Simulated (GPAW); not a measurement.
# Ballistic transport through a Ga chain with a Ti atom bridging one bond, from relaxation to T(E)

How well does a Ga chain with a Ti atom bridging one bond conduct once its atoms have relaxed, and how much do cheaper levels lose?

Program: GPAW 26.7.0. Level of theory: GPAW LCAO, PAW setups; relaxation of the junction within the symmetry of its start, lead ends held, in the first sound run; inputs show where later runs differ. Results are calculated unless marked as measured.

## (1) The structure

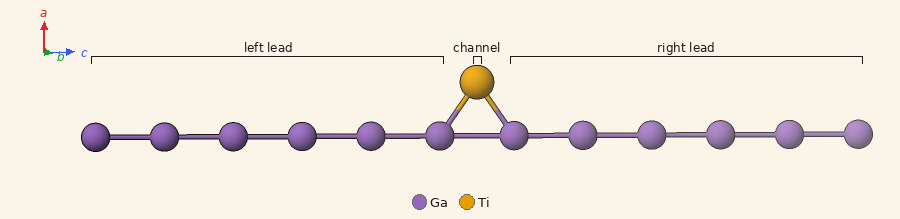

The starting structure, seen from the side, with the c axis across the page (gallium purple, titanium orange).

The cell holds 13 atoms: 12 Ga and 1 Ti. Cell: a = 9.000 Å, b = 9.000 Å, c = 30.800 Å, α = 90.0°, β = 90.0°, γ = 90.0°. Regions: left lead, 6 atoms (6 Ga); channel, 1 atom (1 Ti); right lead, 6 atoms (6 Ga). Vacuum lies along a and b. The structure is stacked along c, and the current runs across the ab planes.

Structure file:

```cif
data_structure
_symmetry_space_group_name_H-M 'P 1'
_symmetry_Int_Tables_number 1
_cell_length_a 9.0000
_cell_length_b 9.0000
_cell_length_c 30.8000
_cell_angle_alpha 90.000
_cell_angle_beta 90.000
_cell_angle_gamma 90.000
_cell_volume 2494.80
loop_
_atom_site_label
_atom_site_type_symbol
_atom_site_fract_x
_atom_site_fract_y
_atom_site_fract_z
_atom_site_occupancy
Ga1 Ga 0.50000 0.50000 0.04140 1
Ga2 Ga 0.50000 0.50000 0.12419 1
Ga3 Ga 0.50000 0.50000 0.20698 1
Ga4 Ga 0.50000 0.50000 0.28977 1
Ga5 Ga 0.50000 0.50000 0.37256 1
Ga6 Ga 0.50000 0.50000 0.45536 1
Ti7 Ti 0.71866 0.50000 0.50000 1
Ga8 Ga 0.50000 0.50000 0.54464 1
Ga9 Ga 0.50000 0.50000 0.62744 1
Ga10 Ga 0.50000 0.50000 0.71023 1
Ga11 Ga 0.50000 0.50000 0.79302 1
Ga12 Ga 0.50000 0.50000 0.87581 1
Ga13 Ga 0.50000 0.50000 0.95860 1
```

## (2) Relaxing the atoms

Transmission follows bond lengths closely, so the atoms between the held lead ends are relaxed first, within whatever symmetry the start has.

Input file run.py:

```python
import json
from ase import Atoms
from ase.constraints import FixAtoms
from ase.optimize import BFGS
from gpaw import GPAW, FermiDirac

device = Atoms(
    ['Ga', 'Ga', 'Ga', 'Ga', 'Ga', 'Ga', 'Ti', 'Ga', 'Ga', 'Ga', 'Ga', 'Ga', 'Ga'],
    positions=[
        [4.50000, 4.50000, 1.27500],
        [4.50000, 4.50000, 3.82500],
        [4.50000, 4.50000, 6.37500],
        [4.50000, 4.50000, 8.92500],
        [4.50000, 4.50000, 11.47500],
        [4.50000, 4.50000, 14.02500],
        [6.46793, 4.50000, 15.40000],
        [4.50000, 4.50000, 16.77500],
        [4.50000, 4.50000, 19.32500],
        [4.50000, 4.50000, 21.87500],
        [4.50000, 4.50000, 24.42500],
        [4.50000, 4.50000, 26.97500],
        [4.50000, 4.50000, 29.52500]],
    cell=[[9.0, 0.0, 0.0], [0.0, 9.0, 0.0], [0.0, 0.0, 30.8]],
    pbc=True)

device.set_constraint(FixAtoms([0, 1, 2, 3, 4, 8, 9, 10, 11, 12]))
device.calc = GPAW(mode='lcao', basis='dzp', xc='PBE', h=0.18,
                   kpts={'size': (1, 1, 3), 'gamma': True},
                   symmetry={'tolerance': 1e-3, 'extra_ids': [1, 1, 1, 1, 1, 0, 0, 0, 1, 1, 1, 1, 1]},
                   occupations=FermiDirac(0.1), maxiter=250,
                   mixer=dict(beta=0.1, nmaxold=8, weight=100.0),
                   convergence=dict(density=0.0001), txt='relax.txt')
path = []
opt = BFGS(device, maxstep=0.15)
opt.attach(lambda: path.append((device.get_potential_energy(), device.positions.tolist(), device.get_forces().tolist())))
relaxed = bool(opt.run(fmax=0.05, steps=50))
json.dump(dict(relaxed=relaxed, path=path, positions=device.positions.tolist(), moments=device.get_magnetic_moments().tolist(),
               forces=device.get_forces(apply_constraint=False).tolist()), open('result.json', 'w'))
```

Launch:

```bash
$ OMP_NUM_THREADS=1 OPENBLAS_NUM_THREADS=1 python run.py
```

The program printed:

```text
Step          Energy          fmax
BFGS:    0      -21.636533        0.907545
BFGS:    1      -21.653922        0.649046
BFGS:    2      -21.671501        0.110705
BFGS:    3      -21.671837        0.058348
BFGS:    4      -21.672026        0.063491
BFGS:    5      -21.672435        0.079190
BFGS:    6      -21.672805        0.070465
BFGS:    7      -21.673239        0.045869
```

The job ended after 6.1 min (1 thread of Arm Neoverse V1, shared host; peak memory 1.4 GiB).

Step by step:

```
step  energy less that of the first step (eV)  largest force (eV/Å)
   1                                   0.0000                0.9075
   2                                  -0.0158                0.6490
   3                                  -0.0293                0.1107
   4                                  -0.0290                0.0583
   5                                  -0.0287                0.0635
   6                                  -0.0278                0.0792
   7                                  -0.0275                0.0705
   8                                  -0.0269                0.0459
```

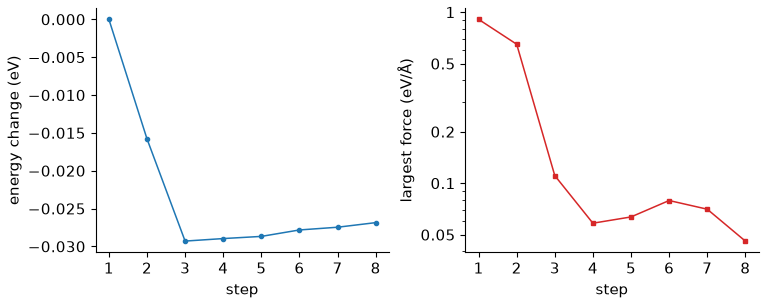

Energy and largest force along the relaxation.

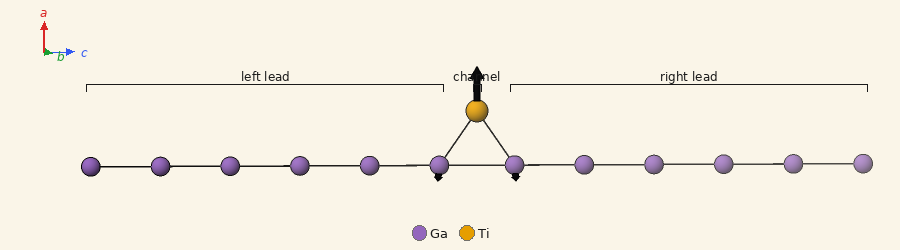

Displacements in the relaxation, exaggerated; the longest in the cell stands for 0.07 Å.

The atoms that moved most (Å):

```
atom      dx     dy      dz  length
 Ti7   0.072  0.000   0.000   0.072
 Ga6  -0.017  0.000  -0.002   0.017
 Ga8  -0.017  0.000   0.002   0.017
```

The relaxation lowered the energy of the cell by 0.0269 eV (energies extrapolated to zero smearing; the optimiser's log prints free energies). The largest force left on a free atom is 0.046 eV/Å.

## (3) GPAW, dzp

The script solves lead and junction separately, takes H and S in the orbital basis, and joins semi-infinite leads through their self-energies; the dzp basis is the working standard.

This step: GPAW LCAO, PAW setups; Landauer transmission from Green's functions with principal layers (ASE), zero bias (GPAW 26.7.0).

Input file run.py:

```python
import json
import numpy as np
from ase import Atoms
from ase.transport.calculators import TransportCalculator
from gpaw import GPAW, FermiDirac
from gpaw.lcao.tools import get_lcao_hamiltonian
from scipy.linalg import eigh

# The junction with lead layers at both ends, along the third cell vector
device = Atoms(
    ['Ga', 'Ga', 'Ga', 'Ga', 'Ga', 'Ga', 'Ti', 'Ga', 'Ga', 'Ga', 'Ga', 'Ga', 'Ga'],
    positions=[
        [4.50000, 4.50000, 1.27500],
        [4.50000, 4.50000, 3.82500],
        [4.50000, 4.50000, 6.37500],
        [4.50000, 4.50000, 8.92500],
        [4.50000, 4.50000, 11.47500],
        [4.48288, 4.50000, 14.02342],
        [6.54021, 4.50000, 15.40000],
        [4.48288, 4.50000, 16.77658],
        [4.50000, 4.50000, 19.32500],
        [4.50000, 4.50000, 21.87500],
        [4.50000, 4.50000, 24.42500],
        [4.50000, 4.50000, 26.97500],
        [4.50000, 4.50000, 29.52500]],
    cell=[[9.0, 0.0, 0.0], [0.0, 9.0, 0.0], [0.0, 0.0, 30.8]],
    pbc=True)

# One principal layer of the lead: the first 3 atoms of the device
lead = Atoms(
    ['Ga', 'Ga', 'Ga'],
    positions=[
        [4.50000, 4.50000, 1.27500],
        [4.50000, 4.50000, 3.82500],
        [4.50000, 4.50000, 6.37500]],
    cell=[[9.0, 0.0, 0.0], [0.0, 9.0, 0.0], [0.0, 0.0, 7.65]],
    pbc=True)

settings = dict(mode='lcao', basis='dzp', xc='PBE', h=0.2,
                occupations=FermiDirac(0.1), maxiter=250,
                mixer=dict(beta=0.1, nmaxold=8, weight=100.0),
                convergence=dict(density=0.0001))
energies = np.arange(-2, 2 + 1e-9, 0.025)
eta = 0.0001
n1, n2 = 1, 1
# k and -k transmit alike, so half of the mesh across the current serves
mesh = [(i, j) for i in range(n1) for j in range(n2) if (i, j) <= (-i % n1, -j % n2)]
weights = np.array([1 if (i, j) == (-i % n1, -j % n2) else 2 for i, j in mesh]) / (n1 * n2)

# [... helper functions left out ...]
fermi_lead = ground_state(lead, (1, 1, 15), 'lead.txt')
fermi_device = ground_state(device, (1, 1, 3), 'device.txt')
# [... loop over the mesh left out, but for ...]
        # Shift the lead onto the potential of the device's first layer
        shift = ((H[:, 0, 0] - H0[:, 0, 0]) / S0[0, 0]).real.mean()
# [...]
kT = 8.617333e-5 * 300
bias = [0.1, 0.2, 0.5, 1.0, 1.5, 2.0]
# [... integrals and printing left out ...]
```

The program printed:

```text
basis functions: device 185, principal layer 39
Fermi level: lead -2.8498 eV, device -2.6791 eV; lead shifted by -0.0138 eV
largest coupling past the next layer 6.03e-05 eV, largest misfit of the first layer 0.041 eV
  E-E_F (eV)   T (one spin)  [channel counts left out]
    -2.000    9.0685e-01
    -1.975    9.0483e-01
    -1.950    9.0267e-01
    -1.925    9.0035e-01
    -1.900    8.9784e-01
    -1.875    8.9512e-01
    -1.850    8.9215e-01
    -1.825    8.8886e-01
    -1.800    8.8520e-01
    -1.775    8.8106e-01
    -1.750    8.7632e-01
    -1.725    8.7078e-01
    -1.700    8.6414e-01
    -1.675    8.5596e-01
    -1.650    8.4544e-01
    -1.625    8.3118e-01
[...]
1.825    2.2345e+00
     1.850    2.2707e+00
     1.875    2.3025e+00
     1.900    2.3300e+00
     1.925    2.3536e+00
     1.950    2.3736e+00
     1.975    2.3904e+00
     2.000    2.4043e+00
conductance at 300 K: 1.9227 G0 a cell; thermopower 1.521 uV/K
current from the zero-bias T(E) at 0.1 V: 14.806 uA
current from the zero-bias T(E) at 0.2 V: 29.018 uA
current from the zero-bias T(E) at 0.5 V: 60.37 uA
current from the zero-bias T(E) at 1.0 V: 86.347 uA
current from the zero-bias T(E) at 1.5 V: 118.56 uA
current from the zero-bias T(E) at 2.0 V: 166.43 uA
```

Run time: 61 s. Hardware: 1 thread; peak memory 1.1 GiB.

Numbers from this step:

- conductance: 1.923 G₀
- thermopower: 1.521 μV/K
- largest coupling past the next principal layer: 6.03e-5 eV
- largest misfit of the first principal layer: 0.04122 eV
- shift that aligns the lead: -0.01377 eV
- basis functions of the junction: 185
- basis functions of a principal layer: 39
- transmission at the Fermi level (one spin): 1.952

One spin. Table of transmission, zone mean by energy, zero at the Fermi level:

```
energy (eV)  transmission, zone mean
    -2.0000                    0.907
    -1.7500                    0.876
    -1.5000                   6.8e-6
    -1.4250                    0.991
    -1.2500                    0.907
    -1.0000                    0.857
    -0.8250                    0.797
    -0.7500                    0.779
    -0.5000                    0.635
    -0.2500                    0.522
     0.0000                     1.95
     0.2500                     1.01
     0.5000                    0.750
     0.7500                     1.26
     1.0000                     2.21
     1.2500                     2.56
     1.5000                     2.10
     1.7500                     2.10
     2.0000                     2.40
```

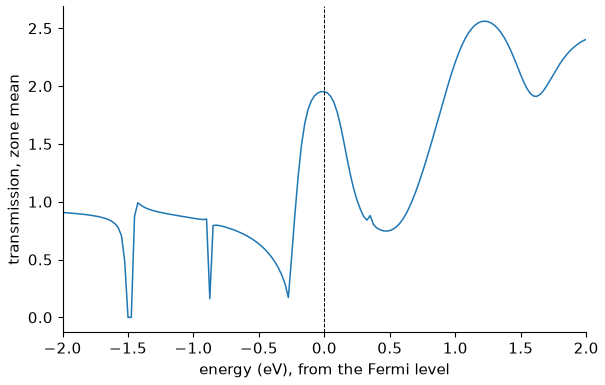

Transmission, zone mean, plotted against energy.

Not self-consistent under bias; the bias window is split evenly. The current through one cell, from the zero-bias transmission by bias:

```
bias (V)  current through one cell, from the zero-bias transmission (μA)
   0.100                                                            14.8
   0.200                                                            29.0
   0.500                                                            60.4
   1.000                                                            86.3
   1.500                                                             119
   2.000                                                             166
```

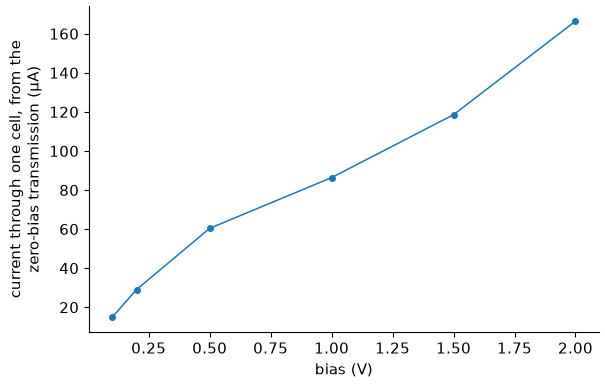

Current through one cell, from the zero-bias transmission against bias.

Table of transmission of the three most open eigenchannels by energy, zero at the Fermi level:

```
energy (eV)  channel 1  channel 2  channel 3
    -2.0000      0.907    1.5e-12          0
    -1.7500      0.876    1.5e-12          0
    -1.5000     6.8e-6    1.4e-12          0
    -1.2500      0.907    1.3e-12          0
    -1.0000      0.857    1.2e-12          0
    -0.7500      0.779    1.2e-12          0
    -0.5000      0.635    1.1e-12          0
    -0.2500      0.237      0.189     0.0963
     0.0000      0.993      0.706      0.253
     0.2500      0.608      0.246      0.158
     0.5000      0.545      0.152     0.0531
     0.7500      0.556      0.512      0.189
     1.0000      0.881      0.721      0.603
     1.2500      0.994      0.960      0.602
     1.5000      0.974      0.963      0.160
     1.7500      0.941      0.932      0.228
     2.0000      0.921      0.897      0.586
```

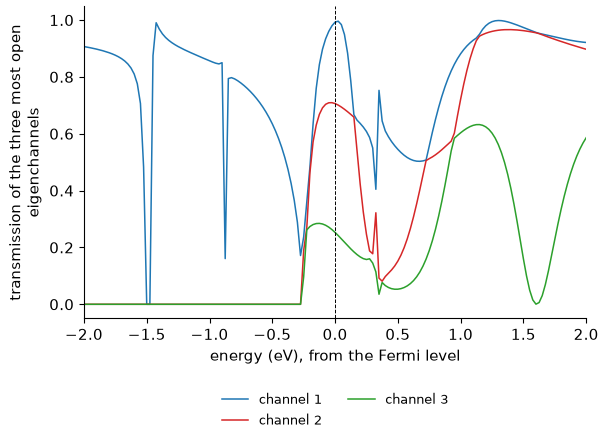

Transmission of the three most open eigenchannels, plotted against energy.

Couplings past the next layer reach 6.0e-5 eV, small enough to drop; the matrix elements of the cell's first layer differ from the bulk lead's by up to 0.041 eV. That layer keeps its own values in the calculation, and only beyond it is the lead taken as perfect. The Fermi levels of lead and junction count from different zeros of potential, one for each periodic cell; with both set to zero, the small remaining shift is what aligns them. By hand: G = 1.923 × 77.48 μS = 149 μS, a resistance of 6.71 kΩ; at 0.1 V a linear junction would pass 14.9 μA, and the integral over the bias window gives 14.8 μA. Mott's formula, S = -(π²/3)(k_B²T/e) d ln T/dE, has the prefactor 7.33 μV/K·eV at 300 K; T = 1.952 at -0.025 eV and 1.939 at 0.025 eV give a slope of -0.134 per eV and S = 0.981 μV/K, beside 1.52 μV/K from the thermal integral, which interpolates the same grid.

## (4) Single-zeta polarised basis

One radial function a shell plus polarisation makes the matrices smaller; the question is what that costs.

run.py, as its differences from that of step 3:

```diff
@@ -38,3 +38,3 @@
 
-settings = dict(mode='lcao', basis='dzp', xc='PBE', h=0.2,
+settings = dict(mode='lcao', basis='szp(dzp)', xc='PBE', h=0.2,
                 occupations=FermiDirac(0.1), maxiter=250,
```

The program printed:

```text
basis functions: device 124, principal layer 27
Fermi level: lead -3.1746 eV, device -2.9700 eV; lead shifted by -0.0166 eV
largest coupling past the next layer 5.81e-05 eV, largest misfit of the first layer 0.043 eV
  E-E_F (eV)   T (one spin)  channels
    -2.000    8.5469e-01    1.0000
    -1.975    8.4602e-01    1.0000
    -1.950    8.3590e-01    1.0000
    -1.925    8.2393e-01    1.0000
    -1.900    8.0950e-01    1.0000
    -1.875    7.9172e-01    1.0000
    -1.850    7.6922e-01    1.0000
    -1.825    7.3972e-01    1.0000
    -1.800    6.9924e-01    1.0000
    -1.775    6.4002e-01    1.0000
    -1.750    5.4479e-01    1.0000
    -1.725    3.6558e-01    1.0000
    -1.700    1.1151e-05    0.0000
    -1.675    5.7734e-07    0.0000
    -1.650    2.5466e-07    0.0000
    -1.625    1.7503e-07    0.0000
[...]
1.825    1.8576e+00    3.0000
     1.850    1.8552e+00    3.0000
     1.875    1.8643e+00    3.0000
     1.900    1.8830e+00    3.0000
     1.925    1.9089e+00    3.0000
     1.950    1.9396e+00    3.0000
     1.975    1.9729e+00    3.0000
     2.000    2.0071e+00    3.0000
conductance at 300 K: 1.9273 G0 a cell; thermopower 1.384 uV/K
current from the zero-bias T(E) at 0.1 V: 14.847 uA
current from the zero-bias T(E) at 0.2 V: 29.12 uA
current from the zero-bias T(E) at 0.5 V: 60.124 uA
current from the zero-bias T(E) at 1.0 V: 86.933 uA
current from the zero-bias T(E) at 1.5 V: 117.98 uA
current from the zero-bias T(E) at 2.0 V: 164.65 uA
```

It took 61 s on 1 thread; peak memory 1 GiB.

This step gave:

* conductance: 1.927 G₀
* largest coupling past the next principal layer: 5.81e-5 eV
* largest misfit of the first principal layer: 0.04329 eV
* shift that aligns the lead: -0.01658 eV
* basis functions of the junction: 124
* basis functions of a principal layer: 27
* transmission at the Fermi level (one spin): 1.954
* open channels of the lead at the Fermi level (one spin): 3

One spin. The transmission, zone mean by energy, zero at the Fermi level:

```
energy (eV)  transmission, zone mean
     -2.000                    0.855
     -1.800                    0.699
     -1.600                   1.5e-7
     -1.400                    0.994
     -1.375                    0.999
     -1.200                    0.964
     -1.000                    0.921
     -0.800                    0.861
     -0.600                    0.771
     -0.400                    0.562
     -0.200                     1.11
     -0.025                     1.96
      0.000                     1.95
      0.200                     1.27
      0.375                     1.17
      0.400                    0.734
      0.600                    0.745
      0.800                     1.23
      1.000                     2.02
      1.200                     2.54
      1.325                     2.61
      1.400                     2.58
      1.600                     2.29
      1.800                     1.87
      2.000                     2.01
```

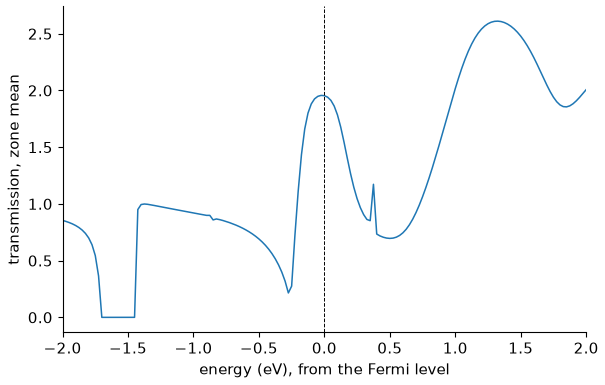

Transmission, zone mean against energy.

Crossings of the lead's bands, unfolded to its shortest repeat. The open channels, zone mean by energy, zero at the Fermi level:

```
energy (eV)  open channels, zone mean
    -2.0000                         1
    -1.7500                         1
    -1.5000                         0
    -1.2500                         1
    -1.0000                         1
    -0.7500                         1
    -0.5000                         1
    -0.2500                         3
     0.0000                         3
     0.2500                         3
     0.5000                         3
     0.7500                         3
     1.0000                         3
     1.2500                         3
     1.5000                         3
     1.7500                         3
     2.0000                         3
```

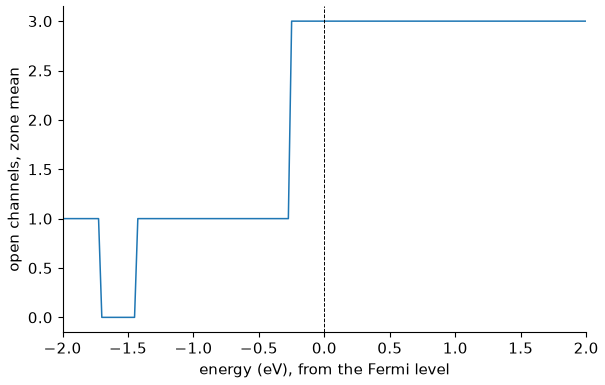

Open channels, zone mean against energy.

Not self-consistent under bias; the bias window is split evenly. Current through one cell, from the zero-bias transmission against bias:

```
bias (V)  current through one cell, from the zero-bias transmission (μA)
   0.100                                                            14.8
   0.200                                                            29.1
   0.500                                                            60.1
   1.000                                                            86.9
   1.500                                                             118
   2.000                                                             165
```

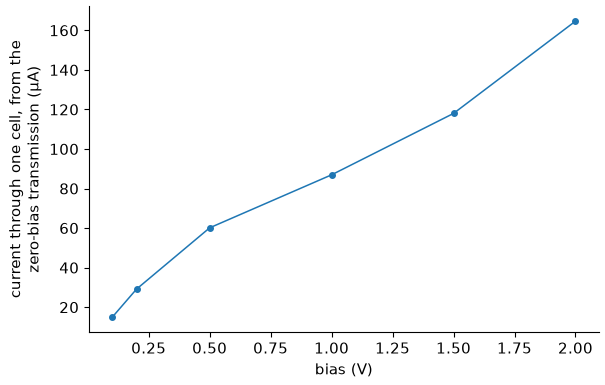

Current through one cell, from the zero-bias transmission, plotted against bias.

Transmission of the three most open eigenchannels against energy, zero at the Fermi level:

```
energy (eV)  channel 1  channel 2  channel 3
     -2.000      0.855          0          0
     -1.500     6.6e-7          0          0
     -1.000      0.921          0          0
     -0.500      0.691          0          0
      0.000      0.992      0.717      0.245
      0.500      0.547      0.102     0.0471
      1.000      0.813      0.604      0.599
      1.500      0.987      0.948      0.543
      2.000      0.910      0.906      0.191
```

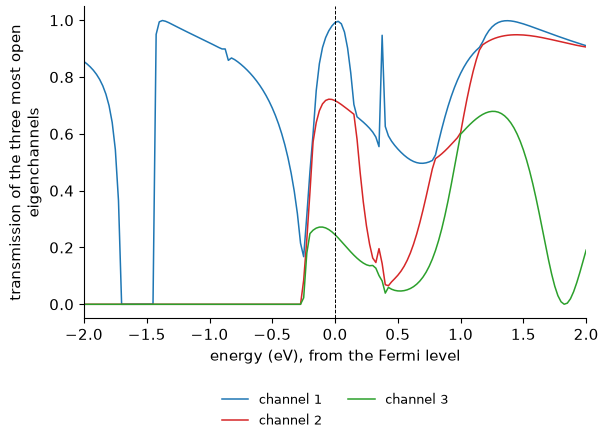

Transmission of the three most open eigenchannels, plotted against energy.

The conductance, 1.93 G₀, lies 0.2 % above that of the dzp run.

## (5) Minimal basis

The minimal basis is the cheapest rung: no second zeta and no polarisation.

run.py, as its differences from that of step 4:

```diff
@@ -38,3 +38,3 @@
 
-settings = dict(mode='lcao', basis='szp(dzp)', xc='PBE', h=0.2,
+settings = dict(mode='lcao', basis='sz(dzp)', xc='PBE', h=0.2,
                 occupations=FermiDirac(0.1), maxiter=250,
```

The program printed:

```text
basis functions: device 61, principal layer 12
Fermi level: lead -3.2329 eV, device -3.0305 eV; lead shifted by -0.0211 eV
largest coupling past the next layer 5.75e-05 eV, largest misfit of the first layer 0.040 eV
  E-E_F (eV)   T (one spin)  channels
    -2.000    8.2162e-01    1.0000
    -1.975    8.0901e-01    1.0000
    -1.950    7.9383e-01    1.0000
[...]
1.975    1.9309e+00    3.0000
     2.000    1.9617e+00    3.0000
conductance at 300 K: 1.9122 G0 a cell; thermopower 1.412 uV/K
current from the zero-bias T(E) at 0.1 V: 14.733 uA
current from the zero-bias T(E) at 0.2 V: 28.902 uA
current from the zero-bias T(E) at 0.5 V: 59.636 uA
current from the zero-bias T(E) at 1.0 V: 85.461 uA
current from the zero-bias T(E) at 1.5 V: 114.19 uA
current from the zero-bias T(E) at 2.0 V: 157.99 uA
```

Run time: 38 s. Hardware: 1 thread; peak memory 0.95 GiB.

Numbers from this step:

- conductance: 1.912 G₀
- largest coupling past the next principal layer: 5.75e-5 eV
- largest misfit of the first principal layer: 0.04000 eV
- shift that aligns the lead: -0.02107 eV
- basis functions of the junction: 61
- basis functions of a principal layer: 12
- transmission at the Fermi level (one spin): 1.938

The conductance, 1.91 G₀, lies 0.5 % below that of the dzp run.

(Part 1 of 2 ends here.)

[Logs are printed without paths, hosts, clocks, repeated set-up lines and the standing remarks that a program may print on its own settings, such as how far it seeks lower states.]

[Hosts, paths, dates, database ids (printed as entryN), source tags and the programs' standing remarks are cut or masked in the printed files.]
